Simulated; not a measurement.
# Surface bands of Ir(110), 13 layers

Aim: the slab bands of Ir(110), 13 layers, with their weight on the outer layers.

Method: plane-wave DFT, PBE, built-in PAW, in the first sound run; inputs show where later runs differ.

## (1) The structure

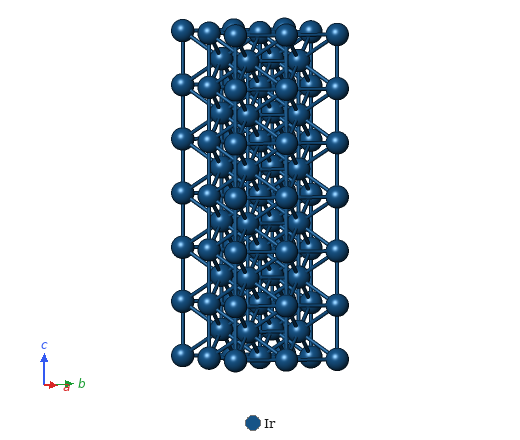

The starting structure, seen from the side, with the c axis up (iridium blue). 2×2×1 cells are drawn. Some periodic images of atoms are drawn too.

The cell holds 13 atoms: 13 Ir. Cell: a = 3.840 Å, b = 2.715 Å, c = 34.292 Å, α = 90.0°, β = 90.0°, γ = 90.0°. Vacuum lies along c.

## (2) Relaxation

The structure is relaxed first, because levels and dipoles at a surface follow the positions of the outer atoms.

Contents of input.yaml:

```yaml
crystal:
  lattice:
    - [3.84, 0.0, 0.0]
    - [0.0, 2.7152900398, 0.0]
    - [0.0, 0.0, 34.2917402385]
  atoms:
    - { symbol: Ir, position: [0.0, 0.0, 0.2624538719] }
    - { symbol: Ir, position: [0.5, 0.5, 0.3020448933] }
    - { symbol: Ir, position: [0.0, 0.0, 0.3416359146] }
    - { symbol: Ir, position: [0.5, 0.5, 0.381226936] }
    - { symbol: Ir, position: [0.0, 0.0, 0.4208179573] }
    - { symbol: Ir, position: [0.5, 0.5, 0.4604089787] }
    - { symbol: Ir, position: [0.0, 0.0, 0.5] }
    - { symbol: Ir, position: [0.5, 0.5, 0.5395910213] }
    - { symbol: Ir, position: [0.0, 0.0, 0.5791820427] }
    - { symbol: Ir, position: [0.5, 0.5, 0.618773064] }
    - { symbol: Ir, position: [0.0, 0.0, 0.6583640854] }
    - { symbol: Ir, position: [0.5, 0.5, 0.6979551067] }
    - { symbol: Ir, position: [0.0, 0.0, 0.7375461281] }
kpoints:
  mp_grid: { grid: [10, 14, 1] }
hamiltonian:
  xc: pbe
scf:
  occupations: { method: fermi_dirac, width: 0.1 }
  convergence: { dr2_threshold: 1.0e-08 }
efield:
  axis: 3
  dipole_correction: true
  ramp_position: 0.97
  ramp_width: 0.06
relax:
  f_tol: 0.01
  max_steps: 60
  constraints: [{ sites: [3, 4, 5, 6, 7, 8, 9] }]
output:
  write_potential: true
  write_density: true
  volumetric_format: npy
```

The run is started by

```bash
> dft run input.yaml --threads 4 --pin off --max-ram 12288MiB --backend cpu --events-out ev --progress --plain --runs-dir out
```

Numbers of over 12 decimals in the logs are rounded to 6 here.

The program printed:

```text
Engine: dft, x86_64-unknown-linux-gnu
Pseudopotentials: kind: paw
Pseudopotential: Ir, paw, valence charge 17, recommended cutoff 420 eV (normal), Ir.paw
Functional definition: PBE
  parameter kappa = 0.804
  parameter beta = 0.066725
  exchange = pbe_x(kappa = kappa, mu = beta*pi^2/3)
  correlation = pbe_c(beta = beta)
Crystal: 13 atoms, lattice volume = 357.550 Å³
Basis set: ecut = 420 eV, 7015 PW (Γ), exchange–correlation on 54×40×480 points (8 copies of the dense FFT grid, shifted against one another)
Bands: 133, of which v1, the nominal top of the filled ones, is band 111 counted from 1 (110 counted from 0)
Symmetry: 4 space group operations
k-points: 48 of 140
Non-local potential: Ir, projectors of the file, l = 0: 3, l = 1: 2, l = 2: 2, l = 3: 1
PAW form: soft (Blöchl's): semilocal exchange-correlation on the pseudo side does not see the compensation charge
PAW one-centre angular grid: Ir, 590 points (default); XC on 64 Gauss nodes
Initial density: superposition of atomic densities (neutral atoms: chi_scale 0, normalization atom), corrected by the library's trained network
Initial wavefunctions: pseudopotential atomic-orbital guess
Functional: x = pbe(κ = 0.804, μ = 0.219515), c = pbe(β = 0.066725)
SCF iter   1: F=—  HF=-155155.426173 eV  |F-HF|=—  |Δ(HF+E_count)|=         —  Δρ=1.59e-2  dr2=2.82e1  ethr=1.77e-3  p=0.000 e·Å  D=4.09e-13 V/Å  ΔV_dip=-0.00 eV  dr2_dipole=2.85e-9  V_vac-E_F(+/−)=4.62/4.62 eV  ⟨swp⟩=7.1  Hψ=25666  notcnv=0  defer=58
efield: sawtooth ramp at fractional position 0.9700 (set: `efield.ramp_position`, or a place that a band, a saddle search or an elastic batch's reference lends), width 0.0600; the density the first Hamiltonian is built on has a dipole p = 0.000 e·Å; the dipole correction subtracts the counter field D = 4.09e-13 V/Å, which shifts the + side's vacuum level by -0.00 eV against the − side's; the planar-averaged density in the ramp window peaks in size at 1.3e-5 e/Å³
preconditioner: auto → LDOS  [metal: Δε(μ)=0.006 eV  Ē_g=6.425 eV  σ=0.100 eV  W_gap=0.02  n_scr=90 (ndim 8)  ℏωp=21.2 eV  f_vac=0.443  D(μ)=14.16/eV (n_scr^D=104)  β→1.0]
SCF iter   2: F=—  HF=-155155.225410 eV  |F-HF|=—  |Δ(HF+E_count)|=   2.01e-1  Δρ=3.28e-3  dr2=3.07e-1  ethr=1.77e-3  p=-0.000 e·Å  D=-7.85e-6 V/Å  ΔV_dip=0.00 eV  dr2_dipole=5.67e-7  V_vac-E_F(+/−)=5.02/5.02 eV  ⟨swp⟩=2.0  Hψ=7452  notcnv=0  defer=105
SCF iter   3: F=—  HF=-155155.223537 eV  |F-HF|=—  |Δ(HF+E_count)|=   1.87e-3  Δρ=1.42e-3  dr2=8.70e-3  ethr=1.39e-4  p=-0.000 e·Å  D=-1.91e-6 V/Å  ΔV_dip=0.00 eV  dr2_dipole=5.74e-9  V_vac-E_F(+/−)=5.00/5.00 eV  ⟨swp⟩=2.0  Hψ=7820  notcnv=0  defer=123
SCF iter   4: F=—  HF=-155155.220654 eV  |F-HF|=—  |Δ(HF+E_count)|=   2.88e-3  Δρ=2.38e-4  dr2=3.53e-4  ethr=3.93e-6  p=-0.000 e·Å  D=-1.38e-6 V/Å  ΔV_dip=0.00 eV  dr2_dipole=5.60e-10  V_vac-E_F(+/−)=5.02/5.02 eV  ⟨swp⟩=3.0  Hψ=11108  notcnv=0  defer=123
SCF iter   5: F=—  HF=-155155.220722 eV  |F-HF|=—  |Δ(HF+E_count)|=   6.74e-5  Δρ=8.19e-5  dr2=9.14e-5  ethr=1.60e-7  p=-0.000 e·Å  D=-5.73e-7 V/Å  ΔV_dip=0.00 eV  dr2_dipole=1.08e-11  V_vac-E_F(+/−)=5.03/5.03 eV  ⟨swp⟩=2.5  Hψ=10853  notcnv=0  defer=123
SCF iter   6: F=—  HF=-155155.220701 eV  |F-HF|=—  |Δ(HF+E_count)|=   2.05e-5  Δρ=3.10e-5  dr2=1.40e-5  ethr=4.13e-8  p=-0.000 e·Å  D=-1.81e-7 V/Å  ΔV_dip=0.00 eV  dr2_dipole=5.36e-11  V_vac-E_F(+/−)=5.04/5.04 eV  ⟨swp⟩=2.6  Hψ=9888  notcnv=0  defer=123
SCF iter   7: F=—  HF=-155155.219936 eV  |F-HF|=—  |Δ(HF+E_count)|=   7.66e-4  Δρ=1.16e-5  dr2=1.33e-6  ethr=6.32e-9  p=-0.000 e·Å  D=-1.12e-8 V/Å  ΔV_dip=0.00 eV  dr2_dipole=3.55e-12  V_vac-E_F(+/−)=5.04/5.04 eV  ⟨swp⟩=2.3  Hψ=9304  notcnv=0  defer=123
SCF iter   8: F=—  HF=-155155.219936 eV  |F-HF|=—  |Δ(HF+E_count)|=   6.73e-7  Δρ=4.75e-6  dr2=1.37e-7  ethr=6.00e-10  p=-0.000 e·Å  D=-7.78e-9 V/Å  ΔV_dip=0.00 eV  dr2_dipole=9.01e-13  V_vac-E_F(+/−)=5.04/5.04 eV  ⟨swp⟩=2.2  Hψ=9805  notcnv=0  defer=122
SCF iter   9: F=—  HF=-155155.219936 eV  |F-HF|=—  |Δ(HF+E_count)|=   9.60e-8  Δρ=1.52e-6  dr2=2.06e-8  ethr=6.19e-11  p=0.000 e·Å  D=3.98e-10 V/Å  ΔV_dip=-0.00 eV  dr2_dipole=1.80e-12  V_vac-E_F(+/−)=5.04/5.04 eV  ⟨swp⟩=2.9  Hψ=11376  notcnv=0  defer=122
SCF iter  10: F=-155155.219936 eV  HF=-155155.219936 eV  |F-HF|=1.44e-8  |Δ(HF+E_count)|=   1.84e-8  Δρ=4.78e-7  dr2=1.49e-9  ethr=4.52e-12  p=-0.000 e·Å  D=-8.89e-10 V/Å  ΔV_dip=0.00 eV  dr2_dipole=2.48e-13  V_vac-E_F(+/−)=5.04/5.04 eV  ⟨swp⟩=10.0  Hψ=43261  notcnv=0
SCF 1 converged in 10 iterations: F = -155155.219936 eV  dr2 = 1.49e-9
  greatest PAW one-centre occupation: 1.000 electrons in one spin orbital (limit 2), on the Ir atom at site 4 (counted from 0), in its partial waves of l = 0
relax step   1: F+E_penalty+E_count = -155155.21993644 eV  Δ(F+E_penalty+E_count) = +0.000e0 eV  max|allowed force component| = 1.175e0 eV/Å  Δτ_max = 0.0000 Å  (10 SCF iters, accepted)
Initial density: handed on by an earlier stage of this run
Initial wavefunctions: those handed on with the density
SCF iter   1: F=—  HF=-155155.320454 eV  |F-HF|=—  |Δ(HF+E_count)|=         —  Δρ=1.59e-2  dr2=6.98e0  ethr=3.10e-3  p=-0.000 e·Å  D=-8.89e-10 V/Å  ΔV_dip=0.00 eV  dr2_dipole=6.75e-8  V_vac-E_F(+/−)=4.99/4.99 eV  ⟨swp⟩=5.0  Hψ=15405  notcnv=0  defer=84
efield: sawtooth ramp at fractional position 0.9700 (set: `efield.ramp_position`, or a place that a band, a saddle search or an elastic batch's reference lends), width 0.0600; the density the first Hamiltonian is built on has a dipole p = -0.000 e·Å; the dipole correction subtracts the counter field D = -8.89e-10 V/Å, which shifts the + side's vacuum level by +0.00 eV against the − side's; the planar-averaged density in the ramp window peaks in size at 3.4e-7 e/Å³
preconditioner: auto → LDOS  [metal: Δε(μ)=0.002 eV  Ē_g=6.609 eV  σ=0.100 eV  W_gap=0.00  n_scr=90 (ndim 8)  ℏωp=21.2 eV  f_vac=0.451  D(μ)=14.76/eV (n_scr^D=104)  β→1.0]
SCF iter   2: F=—  HF=-155155.197669 eV  |F-HF|=—  |Δ(HF+E_count)|=   1.23e-1  Δρ=5.03e-3  dr2=1.76e-1  ethr=3.10e-3  p=0.000 e·Å  D=8.48e-6 V/Å  ΔV_dip=-0.00 eV  dr2_dipole=1.57e-7  V_vac-E_F(+/−)=4.73/4.73 eV  ⟨swp⟩=1.9  Hψ=7584  notcnv=0  defer=108
SCF iter   3: F=—  HF=-155155.175421 eV  |F-HF|=—  |Δ(HF+E_count)|=   2.22e-2  Δρ=2.52e-3  dr2=5.75e-2  ethr=7.98e-5  p=0.000 e·Å  D=5.11e-7 V/Å  ΔV_dip=-0.00 eV  dr2_dipole=7.73e-9  V_vac-E_F(+/−)=4.82/4.82 eV  ⟨swp⟩=3.0  Hψ=12935  notcnv=0  defer=130
[...]
SCF iter   9: F=—  HF=-155155.405752 eV  |F-HF|=—  |Δ(HF+E_count)|=   1.38e-8  Δρ=1.26e-6  dr2=3.03e-8  ethr=7.49e-11  p=-0.000 e·Å  D=-9.08e-9 V/Å  ΔV_dip=0.00 eV  dr2_dipole=1.80e-14  V_vac-E_F(+/−)=4.94/4.94 eV  ⟨swp⟩=3.2  Hψ=11428  notcnv=0  defer=130
SCF iter  10: F=-155155.405752 eV  HF=-155155.405752 eV  |F-HF|=6.52e-9  |Δ(HF+E_count)|=   7.51e-9  Δρ=6.08e-7  dr2=2.84e-9  ethr=4.52e-12  p=-0.000 e·Å  D=-2.99e-9 V/Å  ΔV_dip=0.00 eV  dr2_dipole=2.30e-15  V_vac-E_F(+/−)=4.94/4.94 eV  ⟨swp⟩=10.3  Hψ=44714  notcnv=0
SCF 3 converged in 10 iterations: F = -155155.405752 eV  dr2 = 2.84e-9
relax step   3: F+E_penalty+E_count = -155155.40575167 eV  Δ(F+E_penalty+E_count) = -1.858e-1 eV  max|allowed force component| = 1.767e-1 eV/Å  Δτ_max = 0.0792 Å  (10 SCF iters, accepted)
[...]
relax step   4: F+E_penalty+E_count = -155155.40954053 eV  Δ(F+E_penalty+E_count) = -3.789e-3 eV  max|allowed force component| = 7.606e-2 eV/Å  Δτ_max = 0.0163 Å  (7 SCF iters, accepted)
[...]
relax step   5: F+E_penalty+E_count = -155155.41013793 eV  Δ(F+E_penalty+E_count) = -5.974e-4 eV  max|allowed force component| = 1.134e-2 eV/Å  Δτ_max = 0.0073 Å  (7 SCF iters, accepted)
SCF iter   1: F=—  HF=-155155.410923 eV  |F-HF|=—  |Δ(HF+E_count)|=         —  Δρ=6.30e-5  dr2=6.60e-5  ethr=1.18e-7  p=0.000 e·Å  D=2.86e-10 V/Å  ΔV_dip=-0.00 eV  dr2_dipole=8.35e-13  V_vac-E_F(+/−)=4.96/4.96 eV  ⟨swp⟩=2.4  Hψ=10560  notcnv=0  defer=131
efield: sawtooth ramp at fractional position 0.9700 (set: `efield.ramp_position`, or a place that a band, a saddle search or an elastic batch's reference lends), width 0.0600; the density the first Hamiltonian is built on has a dipole p = 0.000 e·Å; the dipole correction subtracts the counter field D = 2.86e-10 V/Å, which shifts the + side's vacuum level by -0.00 eV against the − side's; the planar-averaged density in the ramp window peaks in size at 5.7e-6 e/Å³
preconditioner: auto → LDOS  [metal: Δε(μ)=0.004 eV  Ē_g=6.501 eV  σ=0.100 eV  W_gap=0.01  n_scr=90 (ndim 8)  ℏωp=21.2 eV  f_vac=0.445  D(μ)=14.74/eV (n_scr^D=104)  β→1.0]
SCF iter   2: F=—  HF=-155155.410933 eV  |F-HF|=—  |Δ(HF+E_count)|=   9.92e-6  Δρ=2.05e-5  dr2=2.37e-6  ethr=2.98e-8  p=0.000 e·Å  D=9.99e-10 V/Å  ΔV_dip=-0.00 eV  dr2_dipole=1.65e-14  V_vac-E_F(+/−)=4.96/4.96 eV  ⟨swp⟩=2.0  Hψ=8414  notcnv=0  defer=131
SCF iter   3: F=—  HF=-155155.410154 eV  |F-HF|=—  |Δ(HF+E_count)|=   7.78e-4  Δρ=1.01e-5  dr2=9.29e-7  ethr=1.07e-9  p=0.000 e·Å  D=5.60e-10 V/Å  ΔV_dip=-0.00 eV  dr2_dipole=2.42e-12  V_vac-E_F(+/−)=4.96/4.96 eV  ⟨swp⟩=3.0  Hψ=12916  notcnv=0  defer=131
SCF iter   4: F=—  HF=-155155.410154 eV  |F-HF|=—  |Δ(HF+E_count)|=   1.23e-7  Δρ=2.66e-6  dr2=7.14e-8  ethr=4.20e-10  p=0.000 e·Å  D=3.99e-10 V/Å  ΔV_dip=-0.00 eV  dr2_dipole=1.26e-13  V_vac-E_F(+/−)=4.96/4.96 eV  ⟨swp⟩=2.0  Hψ=9074  notcnv=0  defer=131
SCF iter   5: F=-155155.410154 eV  HF=-155155.410154 eV  |F-HF|=1.85e-8  |Δ(HF+E_count)|=   6.15e-8  Δρ=9.59e-7  dr2=7.02e-9  ethr=4.52e-12  p=-0.000 e·Å  D=-1.43e-10 V/Å  ΔV_dip=0.00 eV  dr2_dipole=1.42e-15  V_vac-E_F(+/−)=4.96/4.96 eV  ⟨swp⟩=10.8  Hψ=46694  notcnv=0
SCF 6 converged in 5 iterations: F = -155155.410154 eV  dr2 = 7.02e-9
relax step   6: F+E_penalty+E_count = -155155.41015437 eV  Δ(F+E_penalty+E_count) = -1.644e-5 eV  max|allowed force component| = 4.360e-4 eV/Å  Δτ_max = 0.0009 Å  (5 SCF iters, accepted)
NSCF: frozen V_eff on 48 k-points
the band table was solved once a step of the walk had ended and its energy, with any forces and stress, was formed, with the checks that follow a solve (30267 applications of the Hamiltonian). They found nothing against the state; the energy, forces and stress were not computed again (output.eigenvalues in the input reference)
WARN: The output density's exchange-correlation potential varies sharply where the density is thin. Do not read a vacuum level from v_tot or v_xc, or from such a field of the output density. On a cell that repeats whose density bears no net charge and no dipole along the vacuum's axis use v_es (v_loc + v_h of the components); under efield.dipole_correction with no amplitude use v_es + v_field, which holds any externa [...]
SCF converged after 5 iterations
Free energy (F): -155155.410154 eV
Harris-Foulkes:  -155155.410154 eV  (|F-HF|=1.85e-8)
Internal energy: -155154.925217 eV  (E = F + TS)
E sigma→0 (E₀):  -155155.167686 eV
Entropy (-TS):   -0.484937 eV (-37.303 meV/atom)
Fermi energy:    10.839966 eV
Dipole field:    D = -0.000000 V/Å  (p = -0.000000 e·Å, saw-weighted, corrected)
Work function:   Φ+ = 4.9567 eV   Φ− = 4.9567 eV
Levels:          The Fermi level and band energies are counted from a zero that moves with the ramp; work functions are not
--- Per-component energies (eV) ---
  E_band       = -4335.615239
  E_kinetic    = 8094.653852
  E_local      = -583737.515704  (includes V_loc(G=0)·N_el)
  E_nonlocal   = 947.166560
  E_hartree    = 288635.554167
  E_xc         = -3479.587553
  E_vxc        = -3895.669425  (∫ρ·V_xc dr)
  E_paw        = -119904.955310  (= ΣΔE_a)
  E_vpaw       = -3015.339543  (= ΣTr[D̂ρ^β])
  E_aug_tail   = 0.000739  (compensation charges beyond the density's cutoff)
  E_efield     = 0.000000  (sawtooth field / dipole correction)
  E_vefield    = 0.000000  (∫n·V_field dr)
  E_ewald      = 254289.758031
  E_smearing   = -0.484937  (= −TS)
  E_closure    = -0.000000  (closes the sum)
  Σ components = -155155.410154   (vs F -155155.410154, Δ=0.00e0)
--- Forces (eV/Å), atoms counted from 1 ---
  atom   1  Ir     0.00000000     0.00000000     0.00043597
  atom   2  Ir    -0.00000000     0.00000000    -0.00040902
  atom   3  Ir    -0.00000000     0.00000000    -0.00023825
  atom   4  Ir    -0.00000000     0.00000000    -0.07320483
  atom   5  Ir    -0.00000000     0.00000000    -0.56015808
  atom   6  Ir     0.00000000     0.00000000     0.05523693
  atom   7  Ir     0.00000000     0.00000000     0.00000001
  atom   8  Ir    -0.00000000     0.00000000    -0.05523694
  atom   9  Ir     0.00000000     0.00000000     0.56015807
  atom  10  Ir     0.00000000     0.00000000     0.07320483
  atom  11  Ir     0.00000000     0.00000000     0.00023822
  atom  12  Ir     0.00000000     0.00000000     0.00040900
  atom  13  Ir    -0.00000000     0.00000000    -0.00043593
  max |Σ_I F_I| component: 2.06e-8 eV/Å
--- Band table (eV; the first three rows and the last of 48) ---
  k-point 0: bands = [... 107 lower, 9.8013, 9.9880, 10.2066, 10.3477, 10.3804, 10.5749, 10.7851, 11.0611, ... 18 higher]
  k-point 1: bands = [... 107 lower, 9.8781, 10.0003, 10.0812, 10.1814, 10.5789, 10.6414, 10.6876, 11.1460, ... 18 higher]
  k-point 2: bands = [... 107 lower, 9.9335, 10.1588, 10.1606, 10.2905, 10.5635, 10.6321, 10.7128, 10.8902, ... 18 higher]
  k-point 47: bands = [... 107 lower, 11.4942, 11.5203, 11.5717, 11.6469, 11.7178, 11.7477, 11.7908, 11.8101, ... 18 higher]
--- Relaxed structure (6 steps of the walk, 5 accepted, 0 SCFs on fresh bases) ---
  F+E_penalty+E_count = -155155.41015437 eV   max|allowed force component| = 4.360e-4 eV/Å
  atoms:
    - { symbol: Ir, position: [2.756422786608917e-18, 0.0, 0.264307] }
    - { symbol: Ir, position: [0.500000, 0.500000, 0.299177] }
    - { symbol: Ir, position: [-2.577769455871368e-19, 0.0, 0.341463] }
    - { symbol: Ir, position: [0.500000, 0.500000, 0.381226936] }
    - { symbol: Ir, position: [0.0, 0.0, 0.4208179573] }
    - { symbol: Ir, position: [0.500000, 0.500000, 0.4604089787] }
    - { symbol: Ir, position: [0.0, 0.0, 0.5] }
    - { symbol: Ir, position: [0.500000, 0.500000, 0.5395910213] }
    - { symbol: Ir, position: [0.0, 0.0, 0.5791820427] }
    - { symbol: Ir, position: [0.500000, 0.500000, 0.618773064] }
    - { symbol: Ir, position: [2.57776930497745e-19, 0.0, 0.658537] }
    - { symbol: Ir, position: [0.500000, 0.500000, 0.700823] }
    - { symbol: Ir, position: [-2.756422944074442e-18, 0.0, 0.735693] }
```

The job ended after 6.2 min (4 threads of Intel Xeon Platinum 8259CL at 2.50GHz (Skylake/Cascade Lake), shared host; peak memory 2.3 GiB).

Step by step:

```csv
step,energy less that of the first step (eV),largest force component (eV/Å)
1,0.0000,1.1751
2,0.0571,1.9654
3,-0.1858,0.1767
4,-0.1896,0.0761
5,-0.1902,0.0113
6,-0.1902,0.0004
```

Relaxation step 2 was tried and not accepted.

The run keeps the 4 symmetry operations that it works with, so distortions that break them were not tested.

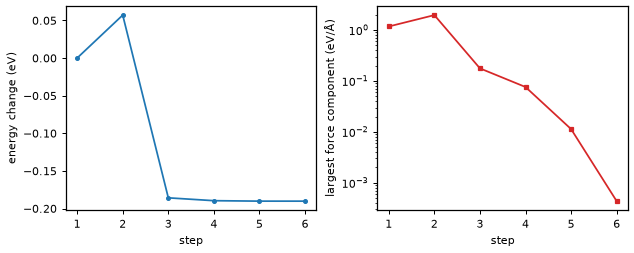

Energy and largest force along the relaxation.

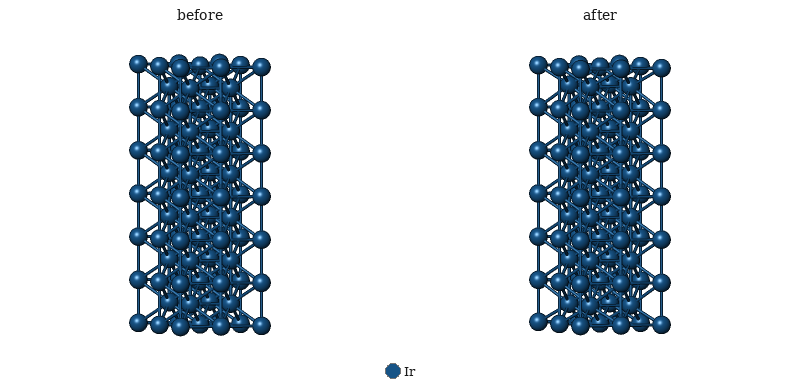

Before and after, at one scale.

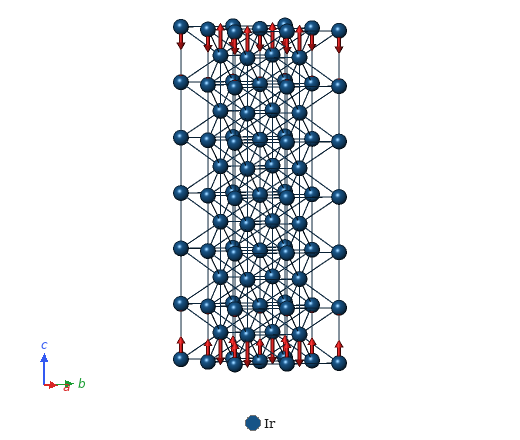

Displacements in the relaxation, exaggerated; the longest in the cell stands for 0.10 Å. 2×2×1 cells are drawn. Some periodic images of atoms are drawn too.

The atoms that moved most (Å):

```csv
atom,dx,dy,dz,length
Ir12,0.000,0.000,0.098,0.098
Ir2,0.000,0.000,-0.098,0.098
Ir13,0.000,0.000,-0.064,0.064
Ir1,0.000,0.000,0.064,0.064
Ir3,0.000,0.000,-0.006,0.006
Ir11,0.000,0.000,0.006,0.006
```

Numbers from this step:

```
energy at zero smearing   : -155155.1677 eV
work function, upper face : 4.957 eV
```

The relaxation took 6 steps and lowered the energy by 0.19 eV; the largest force on the free atoms ends at 4.4e-4 eV/Å.

The work function of the upper face is 4.96 eV.

(Part 1 of 3 ends here.)

[Logs are printed without paths, hosts, clocks, repeated set-up lines and the standing remarks that a program may print on its own settings, such as how far it seeks lower states.]

[Hosts, paths, dates, database ids (printed as entryN), source tags and the programs' standing remarks are cut or masked in the printed files.]

[Maps of the electrostatic potential energy from the program leave out the sawtooth potential of an applied field or a dipole correction, so their vacuum need not be flat; planar profiles and work functions include it.]
